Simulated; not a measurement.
# O on GdRh (110), part 3 of 4

The task, for GdRh: cut and relax a (110) slab, then compare the adsorption sites of O.

DFT PBE+U, scalar-relativistic, plane waves, PAW.

### 6 O put at a top (Gd) site

File input.yaml:

```yaml
crystal:
  lattice:
    - [3.4743844568, 0.0, 0.0]
    - [0.0, 4.9135216197, 0.0]
    - [0.0, 0.0, 23.9135216197]
  atoms:
    - { symbol: Gd, position: [0.0, 0.5, 0.3554474383], spin: 7.83 }
    - { symbol: Rh, position: [0.5, 0.0, 0.3554474383], spin: -0.19 }
    - { symbol: Gd, position: [0.0, 0.0, 0.454866467], spin: 7.75 }
    - { symbol: Rh, position: [0.5, 0.5, 0.4574801664], spin: -0.17 }
    - { symbol: Gd, position: [0.0, 0.5, 0.5612828279], spin: 7.85 }
    - { symbol: Rh, position: [0.5, 0.0, 0.5494841439], spin: -0.19 }
    - { symbol: O, position: [0.0, 0.5, 0.6708442735], spin: 2.0 }
basis:
  ecutwfc: 420
kpoints:
  mp_grid: { grid: [8, 6, 1] }
hamiltonian:
  xc: pbe
  hubbard: { sites: [{ species: Gd, l: f, u_eff: 6.0 }] }
scf:
  occupations: { method: gaussian, width: 0.1 }
  lower_state_search: "off"
output:
  forces: true
  eigenvalues: true
  populations: true
magnetization:
  spin_polarized: true
relax:
  adjacent_minimum: "off"
  f_tol: 0.03
  max_steps: 70
  constraints: [{ sites: [0, 1] }]
efield:
  axis: 3
  dipole_correction: true
  ramp_width: 0.04
```

Run with:

```bash
dft run input.yaml --threads 4 --pin off --max-ram 10240MiB --backend cpu --events-out ev --progress --plain --runs-dir out
```

What it wrote:

```text
Warning: RAYON_NUM_THREADS=4 ignored (pool sized by the plan → 4); use --threads N
Gd: projections on atomic orbitals take those of the free atom [Kr 4d10] 4f7 5s2 5p6 5d1 6s2, of charge +0.00 (hamiltonian.pseudopotentials.projection_atoms); the dataset's partial waves leave at most 2.5e-4 of an orbital's norm unspanned inside its sphere
Rh: projections on atomic orbitals take those of the free atom [Ar 3d10] 4s2 4p6 4d8 5s1, of charge +0.00 (hamiltonian.pseudopotentials.projection_atoms); the dataset's partial waves leave at most 8.9e-6 of an orbital's norm unspanned inside its sphere
O: projections on atomic orbitals take those of the free atom [He] 2s2 2p4, of charge +0.00 (hamiltonian.pseudopotentials.projection_atoms); the dataset's partial waves leave at most 1.9e-8 of an orbital's norm unspanned inside its sphere
Engine: dft, aarch64-unknown-linux-gnu
Pseudopotentials: kind: paw
Pseudopotential: Gd, paw, valence charge 18, recommended cutoff 420 eV (normal), Gd.paw
Pseudopotential: Rh, paw, valence charge 17, recommended cutoff 420 eV (normal), Rh.paw
Pseudopotential: O, paw, valence charge 6, recommended cutoff 420 eV (normal), O.paw
Functional definition: PBE
  parameter kappa = 0.804
  parameter beta = 0.06672455060314922
  exchange = pbe_x(kappa = kappa, mu = beta*pi^2/3)
  correlation = pbe_c(beta = beta)
Crystal: 7 atoms, lattice volume = 408.239 Å³
Basis set: ecut = 420 eV, 7957 PW (Γ), exchange–correlation on 48×72×320 points (8 copies of the dense FFT grid, shifted against one another)
Bands: 83, of which v1, the nominal top of the filled ones, is band 56 counted from 1 (55 counted from 0)
Symmetry: 4 space group operations
k-points: 20 of 48
Non-local potential: Gd, projectors of the file, l = 0: 3, l = 1: 2, l = 2: 2, l = 3: 3
Non-local potential: Rh, projectors of the file, l = 0: 3, l = 1: 2, l = 2: 2, l = 3: 1
Non-local potential: O, projectors of the file, l = 0: 2, l = 1: 2, l = 2: 1
PAW form: soft (Blöchl's): semilocal exchange-correlation on the pseudo side does not see the compensation charge
PAW one-centre angular grid: Gd, 590 points (default); XC on 64 Gauss nodes
PAW one-centre angular grid: Rh, 590 points (default); XC on 64 Gauss nodes
PAW one-centre angular grid: O, 110 points (default); XC on 64 Gauss nodes
Initial density: superposition of atomic densities (neutral atoms: chi_scale 0, normalization atom)
Starting moments: Σ|m| = 25.98 μB on 7 of 7 sites
Initial wavefunctions: pseudopotential atomic-orbital guess
Functional: x = pbe(κ = 0.804, μ = 0.2195149727645171), c = pbe(β = 0.06672455060314922)
SCF iter   1: F=—  HF=-47766.224758 eV  |F-HF|=—  |Δ(HF+E_count)|=         —  Δρ=1.46e-1 (↑1.07e-1 ↓1.46e-1)  dr2=5.31e1  dr2_m=5.69e1  M=21.871 μB ∫|m|=23.773 μB  β_m=0.30  ethr=3.10e-3  p=0.000 e·Å  D=4.38e-7 V/Å  ΔV_dip=-0.00 eV  dr2_dipole=2.03e1  V_vac-E_F(+/−)=7.29/7.29 eV  ⟨swp⟩=7.8  Hψ=13997  notcnv=0  defer=4
efield: sawtooth ramp at fractional position 0.9931 (placed from the atoms, in the widest stretch of the axis that holds none; the zero of the levels goes with the place), width 0.0400; the density the first Hamiltonian is built on has a dipole p = 0.000 e·Å; the dipole correction subtracts the counter field D = 4.38e-7 V/Å, which shifts the + side's vacuum level by -0.00 eV against the − side's; the planar-averaged density in the ramp window peaks in size at 1.6e-6 e/Å³
preconditioner: auto → none  [metal: Δε(μ)=0.046 eV  Ē_g=11.195 eV  σ=0.100 eV  W_gap=0.25  n_scr=60 (ndim 8)  ℏωp=16.5 eV  f_vac=0.581  D(μ)=3.77/eV (n_scr^D=10)  sad-step TF]
SCF iter   2: F=—  HF=-47768.401150 eV  |F-HF|=—  |Δ(HF+E_count)|=    2.18e0  Δρ=1.04e-1 (↑8.22e-2 ↓1.04e-1)  dr2=5.91e1  dr2_m=2.97e1  M=24.643 μB ∫|m|=25.949 μB  β_m=1.00  ethr=3.10e-3  p=-0.000 e·Å  D=-3.43e-6 V/Å  ΔV_dip=0.00 eV  dr2_dipole=7.22e0  V_vac-E_F(+/−)=6.79/6.79 eV  ⟨swp⟩=3.2  Hψ=6825  notcnv=0  defer=387  κ⁻¹=1.0e0(r=1)
SCF iter   3: F=—  HF=-47769.222985 eV  |F-HF|=—  |Δ(HF+E_count)|=   8.22e-1  Δρ=4.68e-2 (↑4.45e-2 ↓4.68e-2)  dr2=2.55e2  dr2_m=1.75e0  M=22.339 μB ∫|m|=23.880 μB  β_m=0.30  ethr=3.10e-3  p=-0.506 e·Å  D=-2.24e-1 V/Å  ΔV_dip=5.36 eV  dr2_dipole=5.00e1  V_vac-E_F(+/−)=6.63/1.27 eV  ⟨swp⟩=5.1  Hψ=8332  notcnv=0  defer=408  κ⁻¹=5.3e-1(r=2)
SCF iter   4: F=—  HF=-47769.458293 eV  |F-HF|=—  |Δ(HF+E_count)|=   2.35e-1  Δρ=4.36e-2 (↑2.96e-2 ↓4.36e-2)  dr2=1.58e2  dr2_m=2.29e0  M=21.465 μB ∫|m|=22.972 μB  β_m=0.30  ethr=3.10e-3  p=-0.054 e·Å  D=-2.41e-2 V/Å  ΔV_dip=0.58 eV  dr2_dipole=6.81e1  V_vac-E_F(+/−)=6.31/5.74 eV  ⟨swp⟩=4.5  Hψ=6914  notcnv=0  defer=413  κ⁻¹=1.3e-2(r=3)
SCF iter   5: F=—  HF=-47769.299936 eV  |F-HF|=—  |Δ(HF+E_count)|=   1.58e-1  Δρ=2.40e-2 (↑1.22e-2 ↓2.40e-2)  dr2=1.08e1  dr2_m=5.31e-1  M=22.057 μB ∫|m|=22.968 μB  β_m=0.30  ethr=3.10e-3  p=-0.185 e·Å  D=-8.20e-2 V/Å  ΔV_dip=1.96 eV  dr2_dipole=2.73e0  V_vac-E_F(+/−)=7.37/5.41 eV  ⟨swp⟩=3.5  Hψ=5647  notcnv=0  defer=454  κ⁻¹=2.0e-3(r=4)
SCF iter   6: F=—  HF=-47769.729195 eV  |F-HF|=—  |Δ(HF+E_count)|=   4.29e-1  Δρ=1.06e-2 (↑5.84e-3 ↓1.06e-2)  dr2=1.49e0  dr2_m=8.64e-2  M=22.509 μB ∫|m|=23.395 μB  β_m=0.30  ethr=3.10e-3  p=-0.250 e·Å  D=-1.11e-1 V/Å  ΔV_dip=2.65 eV  dr2_dipole=6.46e-1  V_vac-E_F(+/−)=7.66/5.00 eV  ⟨swp⟩=2.7  Hψ=4482  notcnv=0  defer=465  κ⁻¹=2.2e-4(r=5)
SCF iter   7: F=—  HF=-47770.121034 eV  |F-HF|=—  |Δ(HF+E_count)|=   3.92e-1  Δρ=1.29e-2 (↑5.27e-3 ↓1.29e-2)  dr2=1.37e0  dr2_m=1.50e-1  M=22.849 μB ∫|m|=23.745 μB  β_m=0.30  ethr=1.34e-3  p=-0.328 e·Å  D=-1.45e-1 V/Å  ΔV_dip=3.48 eV  dr2_dipole=1.11e-1  V_vac-E_F(+/−)=7.98/4.50 eV  ⟨swp⟩=2.6  Hψ=4376  notcnv=0  defer=468  κ⁻¹=1.8e-4(r=6)
SCF iter   8: F=—  HF=-47770.322603 eV  |F-HF|=—  |Δ(HF+E_count)|=   2.02e-1  Δρ=1.03e-2 (↑3.43e-3 ↓1.03e-2)  dr2=5.62e-1  dr2_m=1.01e-1  M=22.838 μB ∫|m|=23.738 μB  β_m=0.30  ethr=1.23e-3  p=-0.349 e·Å  D=-1.55e-1 V/Å  ΔV_dip=3.70 eV  dr2_dipole=5.86e-2  V_vac-E_F(+/−)=8.05/4.35 eV  ⟨swp⟩=3.2  Hψ=4405  notcnv=0  defer=454  κ⁻¹=6.1e-5(r=7)
SCF iter   9: F=—  HF=-47770.414148 eV  |F-HF|=—  |Δ(HF+E_count)|=   9.15e-2  Δρ=5.01e-3 (↑2.55e-3 ↓5.01e-3)  dr2=1.02e-1  dr2_m=3.84e-2  M=22.759 μB ∫|m|=23.663 μB  β_m=1.20  ethr=5.06e-4  p=-0.384 e·Å  D=-1.70e-1 V/Å  ΔV_dip=4.07 eV  dr2_dipole=1.88e-2  V_vac-E_F(+/−)=8.14/4.07 eV  ⟨swp⟩=3.0  Hψ=5252  notcnv=0  defer=444
Mixer restart at iter 9: flushing history
spin-set hold released at iteration 9 (site moments contracting): the magnetisation degrees of freedom join the quasi-Newton model from the next iteration; the mixer history was flushed
SCF iter  10: F=—  HF=-47770.828808 eV  |F-HF|=—  |Δ(HF+E_count)|=   4.15e-1  Δρ=2.64e-2 (↑5.49e-3 ↓2.64e-2)  dr2=2.42e1  dr2_m=6.37e-1  M=21.819 μB ∫|m|=22.834 μB  β_m=1.20  ethr=9.18e-5  p=-0.297 e·Å  D=-1.32e-1 V/Å  ΔV_dip=3.15 eV  dr2_dipole=1.14e1  V_vac-E_F(+/−)=7.61/4.47 eV  ⟨swp⟩=3.9  Hψ=7291  notcnv=0  defer=433  κ⁻¹=1.0e0(r=1)
SCF iter  11: F=—  HF=-47770.507839 eV  |F-HF|=—  |Δ(HF+E_count)|=   3.21e-1  Δρ=6.24e-3 (↑2.20e-3 ↓6.24e-3)  dr2=9.54e-1  dr2_m=2.73e-2  M=22.895 μB ∫|m|=23.785 μB  β_m=1.20  ethr=9.18e-5  p=-0.396 e·Å  D=-1.76e-1 V/Å  ΔV_dip=4.20 eV  dr2_dipole=4.15e-1  V_vac-E_F(+/−)=8.12/3.92 eV  ⟨swp⟩=3.7  Hψ=6316  notcnv=0  defer=432  κ⁻¹=9.1e-4(r=2)
SCF iter  12: F=—  HF=-47770.515785 eV  |F-HF|=—  |Δ(HF+E_count)|=   7.95e-3  Δρ=4.59e-3 (↑1.65e-3 ↓4.59e-3)  dr2=4.32e-1  dr2_m=1.51e-2  M=22.852 μB ∫|m|=23.728 μB  β_m=1.20  ethr=9.18e-5  p=-0.387 e·Å  D=-1.72e-1 V/Å  ΔV_dip=4.10 eV  dr2_dipole=1.43e-1  V_vac-E_F(+/−)=8.06/3.96 eV  ⟨swp⟩=1.9  Hψ=4090  notcnv=0  defer=433  κ⁻¹=3.0e-4(r=3)
SCF iter  13: F=—  HF=-47770.524439 eV  |F-HF|=—  |Δ(HF+E_count)|=   8.65e-3  Δρ=3.18e-3 (↑1.37e-3 ↓3.18e-3)  dr2=3.40e-1  dr2_m=6.30e-3  M=22.793 μB ∫|m|=23.689 μB  β_m=1.20  ethr=9.18e-5  p=-0.389 e·Å  D=-1.72e-1 V/Å  ΔV_dip=4.12 eV  dr2_dipole=1.60e-1  V_vac-E_F(+/−)=8.02/3.89 eV  ⟨swp⟩=1.8  Hψ=3018  notcnv=0  defer=433  κ⁻¹=1.1e-4(r=4)
SCF iter  14: F=—  HF=-47770.536355 eV  |F-HF|=—  |Δ(HF+E_count)|=   1.19e-2  Δρ=2.69e-3 (↑1.02e-3 ↓2.69e-3)  dr2=6.77e-2  dr2_m=4.27e-3  M=22.779 μB ∫|m|=23.659 μB  β_m=1.20  ethr=9.18e-5  p=-0.380 e·Å  D=-1.69e-1 V/Å  ΔV_dip=4.03 eV  dr2_dipole=1.29e-2  V_vac-E_F(+/−)=7.98/3.95 eV  ⟨swp⟩=2.1  Hψ=3439  notcnv=0  defer=433  κ⁻¹=3.8e-5(r=5)
SCF iter  15: F=—  HF=-47770.546592 eV  |F-HF|=—  |Δ(HF+E_count)|=   1.02e-2  Δρ=1.80e-3 (↑8.33e-4 ↓1.80e-3)  dr2=1.52e-2  dr2_m=1.16e-3  M=22.737 μB ∫|m|=23.618 μB  β_m=1.20  ethr=6.10e-5  p=-0.378 e·Å  D=-1.68e-1 V/Å  ΔV_dip=4.01 eV  dr2_dipole=2.12e-3  V_vac-E_F(+/−)=7.95/3.94 eV  ⟨swp⟩=1.8  Hψ=3489  notcnv=0  defer=433  κ⁻¹=2.2e-5(r=6)
SCF iter  16: F=—  HF=-47770.551210 eV  |F-HF|=—  |Δ(HF+E_count)|=   4.62e-3  Δρ=1.60e-3 (↑8.01e-4 ↓1.60e-3)  dr2=1.02e-2  dr2_m=6.90e-4  M=22.736 μB ∫|m|=23.618 μB  β_m=1.20  ethr=1.37e-5  p=-0.379 e·Å  D=-1.68e-1 V/Å  ΔV_dip=4.02 eV  dr2_dipole=1.50e-3  V_vac-E_F(+/−)=7.94/3.92 eV  ⟨swp⟩=2.0  Hψ=4483  notcnv=0  defer=432  κ⁻¹=4.0e-6(r=7)
SCF iter  17: F=—  HF=-47770.555696 eV  |F-HF|=—  |Δ(HF+E_count)|=   4.49e-3  Δρ=1.31e-3 (↑7.52e-4 ↓1.31e-3)  dr2=1.80e-2  dr2_m=5.09e-4  M=22.745 μB ∫|m|=23.624 μB  β_m=1.20  ethr=9.20e-6  p=-0.380 e·Å  D=-1.68e-1 V/Å  ΔV_dip=4.02 eV  dr2_dipole=5.17e-3  V_vac-E_F(+/−)=7.94/3.92 eV  ⟨swp⟩=2.0  Hψ=3834  notcnv=0  defer=432  κ⁻¹=3.5e-6(r=8)
SCF iter  18: F=—  HF=-47770.559622 eV  |F-HF|=—  |Δ(HF+E_count)|=   3.93e-3  Δρ=1.04e-3 (↑2.66e-4 ↓1.04e-3)  dr2=1.88e-2  dr2_m=1.04e-3  M=22.754 μB ∫|m|=23.632 μB  β_m=1.20  ethr=9.20e-6  p=-0.380 e·Å  D=-1.68e-1 V/Å  ΔV_dip=4.03 eV  dr2_dipole=6.55e-3  V_vac-E_F(+/−)=7.93/3.91 eV  ⟨swp⟩=2.3  Hψ=4218  notcnv=0  defer=432  κ⁻¹=4.6e-6(r=8)
SCF iter  19: F=—  HF=-47770.559652 eV  |F-HF|=—  |Δ(HF+E_count)|=   2.96e-5  Δρ=4.22e-4 (↑1.20e-4 ↓4.22e-4)  dr2=3.00e-3  dr2_m=1.53e-4  M=22.735 μB ∫|m|=23.613 μB  β_m=1.20  ethr=9.20e-6  p=-0.378 e·Å  D=-1.68e-1 V/Å  ΔV_dip=4.01 eV  dr2_dipole=9.63e-4  V_vac-E_F(+/−)=7.91/3.90 eV  ⟨swp⟩=1.4  Hψ=3112  notcnv=0  defer=433  κ⁻¹=5.3e-4(r=8)
SCF iter  20: F=—  HF=-47770.559642 eV  |F-HF|=—  |Δ(HF+E_count)|=   1.00e-5  Δρ=1.21e-4 (↑3.71e-5 ↓1.21e-4)  dr2=1.12e-4  dr2_m=9.77e-6  M=22.724 μB ∫|m|=23.604 μB  β_m=1.20  ethr=2.70e-6  p=-0.377 e·Å  D=-1.67e-1 V/Å  ΔV_dip=3.99 eV  dr2_dipole=2.61e-5  V_vac-E_F(+/−)=7.90/3.90 eV  ⟨swp⟩=1.6  Hψ=3214  notcnv=0  defer=433  κ⁻¹=4.2e-4(r=8)
SCF iter  21: F=—  HF=-47770.559695 eV  |F-HF|=—  |Δ(HF+E_count)|=   5.28e-5  Δρ=1.05e-4 (↑3.00e-5 ↓1.05e-4)  dr2=8.29e-5  dr2_m=9.03e-6  M=22.720 μB ∫|m|=23.601 μB  β_m=1.20  ethr=1.01e-7  p=-0.376 e·Å  D=-1.67e-1 V/Å  ΔV_dip=3.99 eV  dr2_dipole=2.54e-5  V_vac-E_F(+/−)=7.89/3.90 eV  ⟨swp⟩=2.6  Hψ=4452  notcnv=0  defer=431  κ⁻¹=2.7e-5(r=8)
SCF iter  22: F=—  HF=-47770.559739 eV  |F-HF|=—  |Δ(HF+E_count)|=   4.47e-5  Δρ=2.83e-5 (↑2.07e-5 ↓2.83e-5)  dr2=8.02e-6  dr2_m=3.37e-7  M=22.721 μB ∫|m|=23.602 μB  β_m=1.20  ethr=2.03e-8  p=-0.376 e·Å  D=-1.67e-1 V/Å  ΔV_dip=3.99 eV  dr2_dipole=8.04e-8  V_vac-E_F(+/−)=7.90/3.91 eV  ⟨swp⟩=14.7  Hψ=19747  notcnv=0  κ⁻¹=1.0e-4(r=8)
SCF iter  23: F=—  HF=-47770.559755 eV  |F-HF|=—  |Δ(HF+E_count)|=   1.53e-5  Δρ=1.97e-5 (↑1.97e-5 ↓1.93e-5)  dr2=5.35e-5  dr2_m=1.71e-7  M=22.721 μB ∫|m|=23.603 μB  β_m=1.20  ethr=7.22e-9  p=-0.376 e·Å  D=-1.67e-1 V/Å  ΔV_dip=3.99 eV  dr2_dipole=2.21e-5  V_vac-E_F(+/−)=7.90/3.90 eV  ⟨swp⟩=6.3  Hψ=11519  notcnv=0  κ⁻¹=2.2e-4(r=8)
SCF iter  24: F=—  HF=-47770.559754 eV  |F-HF|=—  |Δ(HF+E_count)|=   1.05e-6  Δρ=2.26e-5 (↑1.70e-5 ↓2.26e-5)  dr2=2.98e-5  dr2_m=2.37e-7  M=22.721 μB ∫|m|=23.602 μB  β_m=1.20  ethr=7.22e-9  p=-0.376 e·Å  D=-1.67e-1 V/Å  ΔV_dip=3.99 eV  dr2_dipole=1.14e-5  V_vac-E_F(+/−)=7.89/3.91 eV  ⟨swp⟩=2.0  Hψ=4138  notcnv=0  κ⁻¹=1.4e-4(r=8)
SCF iter  25: F=-47770.559760 eV  HF=-47770.559759 eV  |F-HF|=1.20e-6  |Δ(HF+E_count)|=   4.91e-6  Δρ=6.94e-6 (↑5.35e-6 ↓6.94e-6)  dr2=6.08e-7  dr2_m=2.29e-8  M=22.721 μB ∫|m|=23.602 μB  ethr=7.22e-9  p=-0.376 e·Å  D=-1.67e-1 V/Å  ΔV_dip=3.99 eV  dr2_dipole=9.80e-8  V_vac-E_F(+/−)=7.90/3.91 eV  ⟨swp⟩=5.6  Hψ=10339  notcnv=0
SCF 1 converged in 25 iterations: F = -47770.559760 eV  dr2 = 6.08e-7
relax step   1: F+E_penalty+E_count = -47770.55975977 eV  Δ(F+E_penalty+E_count) = +0.000e0 eV  max|allowed force component| = 2.487e0 eV/Å  Δτ_max = 0.0000 Å  (25 SCF iters, dr2 threshold 2.25e-5 eV, accepted)
[... 25 lines left out ...]
relax step   2: F+E_penalty+E_count = -47771.32806053 eV  Δ(F+E_penalty+E_count) = -7.683e-1 eV  max|allowed force component| = 2.124e0 eV/Å  Δτ_max = 0.1946 Å  (19 SCF iters, dr2 threshold 1.00e-4 eV, accepted)
[... 49 lines left out ...]
relax step   4: F+E_penalty+E_count = -47772.09936904 eV  Δ(F+E_penalty+E_count) = -5.541e-2 eV  max|allowed force component| = 5.297e-1 eV/Å  Δτ_max = 0.1933 Å  (16 SCF iters, dr2 threshold 1.55e-5 eV, accepted)
[... 33 lines left out ...]
relax step   6: F+E_penalty+E_count = -47772.11044868 eV  Δ(F+E_penalty+E_count) = -8.296e-4 eV  max|allowed force component| = 1.270e-2 eV/Å  Δτ_max = 0.0242 Å  (13 SCF iters, dr2 threshold 1.07e-6 eV, accepted)
[... 10 lines left out ...]
relax step   7: F+E_penalty+E_count = -47772.11044872 eV  Δ(F+E_penalty+E_count) = -4.342e-8 eV  max|allowed force component| = 1.275e-2 eV/Å  Δτ_max = 0.0000 Å  (6 SCF iters, accepted)
SCF converged after 6 iterations
Stability not checked: this state was not tested for a lower state beside it, because the mixer in use, unlike msr1, does not test its closes by its own steps (another_mixer; see scf.mixing.algorithm and scf.lower_state_search)
Magnetization: 21.2496 μB (66.1248 up, 44.8752 down)
Absolute magnetization: 22.5508 μB (∫|ρ↑−ρ↓|, with the PAW one-centre terms)
Spin contamination: 0.2593 ħ² per cell (⟨S²⟩ above its minimum at these occupations)
Per-site moments (μB) at R_I (Å): [(7.097379951141262, 1.1836784296506153), (-0.08505381365756796, 1.2146893149191627), (7.016038338780811, 1.118579735855543), (-0.13925605739299596, 1.1836784296506153), (6.5295429474191975, 0.7650526489723056), (-0.07335497709170606, 1.118579735855543), (-0.26550481424672895, 0.7650526489723056)]
Free energy (F): -47772.110449 eV
Harris-Foulkes:  -47772.110449 eV  (|F-HF|=5.02e-8)
Internal energy: -47772.081500 eV  (E = F + TS)
E sigma→0 (E₀):  -47772.095974 eV
Entropy (-TS):   -0.028949 eV (-4.136 meV/atom)
Fermi energy:    0.833357 eV
Dipole field:    D = -0.211122 V/Å  (p = -0.476307 e·Å, saw-weighted, corrected)
Work function:   Φ+ = 8.7857 eV   Φ− = 3.7370 eV
Levels:          The Fermi level and band energies are counted from a zero that moves with the ramp; work functions are not
--- Per-component energies (eV) ---
  E_band       = -2055.864125
  E_kinetic    = 3117.979838
  E_local      = -132140.736941  (includes V_loc(G=0)·N_el)
  E_nonlocal   = 1983.629502
  E_hartree    = 63962.604047
  E_xc         = -1439.977356
  E_vxc        = -1688.818071  (∫ρ·V_xc dr)
  E_hubbard    = 0.485326  (on-site DFT+U / exact-exchange correction)
  E_vhub       = -62.376799  (the Hubbard potential's part of the band-sum identity)
  E_paw        = -30267.857253  (= ΣΔE_a)
  E_vpaw       = -1164.148674  (= ΣTr[D̂ρ^β])
  E_aug_tail   = 0.005007  (compensation charges beyond the density's cutoff)
  E_efield     = 0.050280  (sawtooth field / dipole correction)
  E_vefield    = -26.561275  (∫n·V_field dr)
  E_ewald      = 47011.736052
  E_smearing   = -0.028949  (= −TS)
  E_closure    = -0.000000  (closes the sum)
  Σ components = -47772.110449   (vs F -47772.110449, Δ=0.00e0)
--- Forces (eV/Å), atoms counted from 1 ---
  atom   1  Gd     0.00000000     0.00000000    -0.49494576
  atom   2  Rh     0.00000000     0.00000000     0.49669084
  atom   3  Gd     0.00000000     0.00000000     0.01275190
  atom   4  Rh     0.00000000     0.00000000    -0.00141599
  atom   5  Gd     0.00000000     0.00000000    -0.00038581
  atom   6  Rh     0.00000000     0.00000000    -0.00068093
  atom   7  O      0.00000000     0.00000000    -0.01215300
  max |Σ_I F_I| component: 1.39e-4 eV/Å
--- Band table (eV; the first three rows and the last of 40) ---
[... 4 lines left out ...]
Occupation matrices written to <dir>
--- Relaxed structure (7 steps of the walk, 7 accepted, 0 SCFs on fresh bases) ---
  F+E_penalty+E_count = -47772.11044872 eV   max|allowed force component| = 1.275e-2 eV/Å
  atoms:
    - { symbol: Gd, position: [0.0, 0.5, 0.35544743830000003] }
    - { symbol: Rh, position: [0.5000000000000001, 0.0, 0.35544743830000003] }
    - { symbol: Gd, position: [0.0, 0.0, 0.4548762951395347] }
    - { symbol: Rh, position: [0.5000000000000001, 0.5, 0.45095525389470165] }
    - { symbol: Gd, position: [0.0, 0.5, 0.5710459244192625] }
    - { symbol: Rh, position: [0.5000000000000001, 0.0, 0.5419480614496874] }
    - { symbol: O, position: [0.0, 0.5, 0.6486034300812402] }
--- Löwdin populations: 7 sites ---
  site symbol       q [e]    m [muB]
     0     Gd     17.6743     7.3694
     1     Rh     17.2219    -0.0752
     2     Gd     17.8484     7.2358
     3     Rh     17.0463    -0.1472
     4     Gd     17.5277     7.2160
     5     Rh     17.1266    -0.0614
     6      O      6.2790    -0.3161
  spilling = 0.002485 (of n_electrons = 111.000000)
```

Run time: 7.1 min. Hardware: 4 threads of Arm Neoverse V1, shared host; peak memory 1.8 GiB.

The steps of the relaxation:

```
step  energy from step 1 (eV/cell)  largest force component (eV/Å)
   1                        0.0000                          2.4869
   2                       -0.7683                          2.1237
   3                       -1.4842                          0.4986
   4                       -1.5396                          0.5297
   5                       -1.5499                          0.1305
   6                       -1.5507                          0.0127
   7                       -1.5507                          0.0128
```

Step 1 is the start.

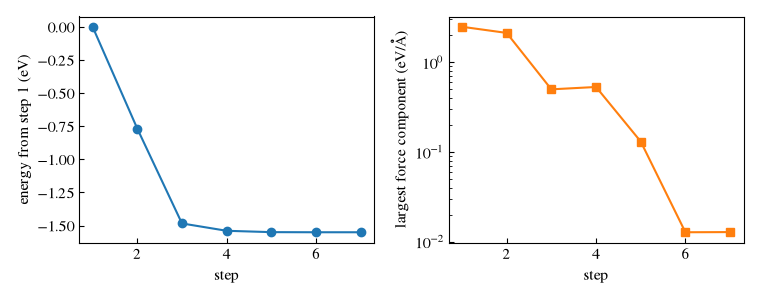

Energy and largest force along the relaxation.

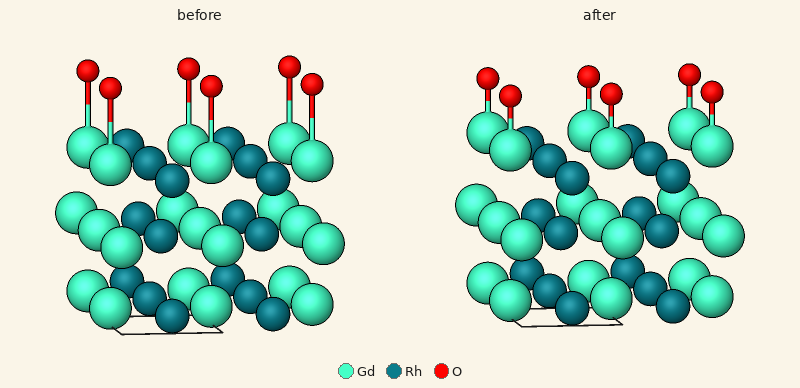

The structure before (left) and after (right) the relaxation, drawn at the same scale.

This gives work function 8.79 eV (top face), 3.74 eV (bottom face); dipole along +c -0.476 e·Å per cell.

Site by site:

```csv
atom,moment in the atom's sphere (μB),Löwdin electrons
Gd1,7.10,17.67
Rh2,-0.09,17.22
Gd3,7.02,17.85
Rh4,-0.14,17.05
Gd5,6.53,17.53
Rh6,-0.07,17.13
O7,-0.27,6.28
```

The Löwdin counts miss 0.28 of the 111 electrons, which the atomic orbitals do not span, so they are no charges.

(Continued in part 4 of 4.)
